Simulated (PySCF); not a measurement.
# Atomic calculation, with input and output: F

- system: F, configuration 1s2 2s1 2p6, multiplicity 2.
- method: unrestricted TPSSh, x2c-TZVPPall plus 1 even-tempered diffuse shell per l, spin-free X2C-1e, Gaussian nucleus (PySCF)

### The input
```python
from pyscf import gto, scf, dft, mp, cc
import basis_set_exchange as bse
mol = gto.M(atom="F 0 0 0", charge=0, spin=1, symmetry="D2h",
            basis=gto.basis.parse(bse.get_basis("x2c-TZVPPall", elements=["F"], fmt="nwchem", augment_diffuse=1)),
            nucmod="G")
mf = dft.UKS(mol, xc="TPSSH").sfx2c1e()
mf.irrep_nelec = {'Ag': (2, 1), 'B1u': (1, 1), 'B2u': (1, 1), 'B3u': (1, 1)}
mf.kernel()
```

The script is an equivalent of what the driver set up; the driver started from orbitals of its own, so the log can be shorter than this script's would be, and it computed the properties (radii, ⟨L²⟩, response) afterwards. It held the occupations shell by shell, which the script's counts by irreducible representation don't always enforce.

### The program's output (extracts)
```
damping factor = 0
level_shift factor = 0
DIIS = <class 'pyscf.scf.diis.CDIIS'>
diis_start_cycle = 1
diis_space = 10
diis_damp = 0
SCF conv_tol = 1e-09
SCF conv_tol_grad = None
number electrons alpha = 5  beta = 4
XC functionals = TPSSH
    V. N. Staroverov, G. E. Scuseria, J. Tao, and J. P. Perdew.,  J. Chem. Phys. 119, 12129 (2003)
cycle= 1 E= -99.1137070436696  delta_E= -0.00447  |g|= 0.0401  |ddm|= 0.0812
cycle= 2 E= -99.1137196607187  delta_E= -1.26e-05  |g|= 0.0417  |ddm|= 0.029
cycle= 3 E= -99.1141967256944  delta_E= -0.000477  |g|= 0.0049  |ddm|= 0.0162
cycle= 4 E= -99.1142063873976  delta_E= -9.66e-06  |g|= 0.000619  |ddm|= 0.00327
cycle= 5 E= -99.1142065062955  delta_E= -1.19e-07  |g|= 6.82e-06  |ddm|= 0.000249
cycle= 6 E= -99.1142065063447  delta_E= -4.93e-11  |g|= 9.29e-07  |ddm|= 9.61e-06
converged SCF energy = -99.1142065063447  <S^2> = 0.75469305  2S+1 = 2.0046876
```

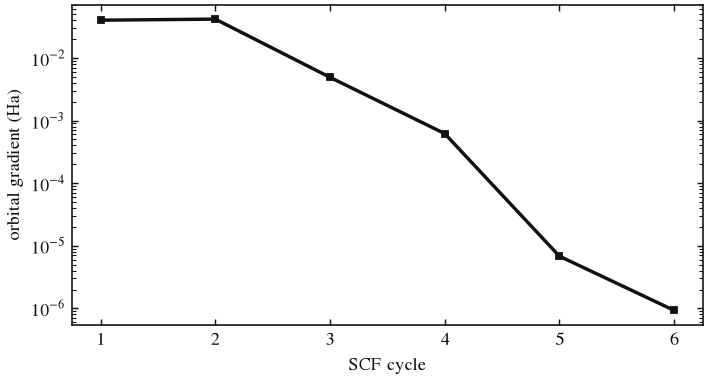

*Convergence: orbital gradient against the SCF cycle.*

The residual falls almost steadily, with no more than small rises or pauses. It goes from 0.040 to 9.3×10⁻⁷ in 6 steps.

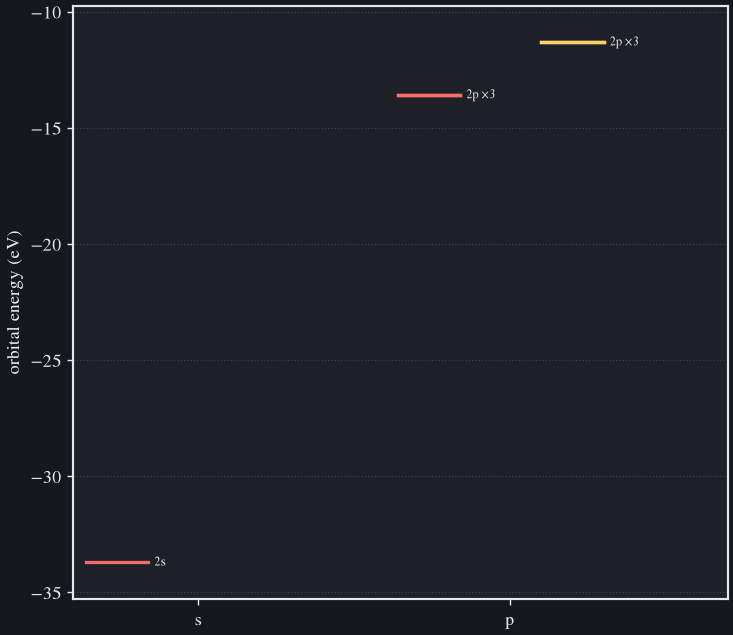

*Orbital energies of the mean field, from the top down to −33.7 eV, by angular momentum, α spin at the left of each column and β at the right; ×n counts the orbitals under one label. Empty levels that the record names by l alone aren't drawn.*

The highest filled orbital is 2p β at −11.3 eV, the lowest empty one s β at −29.0 eV.

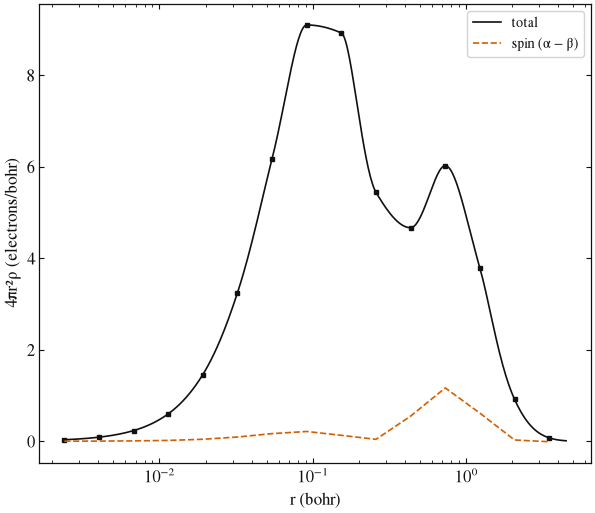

*Spherically averaged radial density 4πr²ρ of the mean field and its spin part; markers are the stored points, which are sparse, and the line is a monotone interpolation between them.*

The largest stored value is 9.10 electrons/bohr at r = 0.091 bohr. Root-mean-square radii of the shells: 1s 0.204, 2s 1.09, 2p 1.27 bohr.

### Summary

- outcome: converged
- total energy: −99.114207 hartree
- ⟨S²⟩: 0.755
- SCF iterations: 6
- hardware: 1 CPU thread, shared host
- CPU time: 1 s (integrals apart)

### Remarks

The driver held the occupations shell by shell, and empty s levels lie below the filled 2p. This is not the ground configuration of the species.
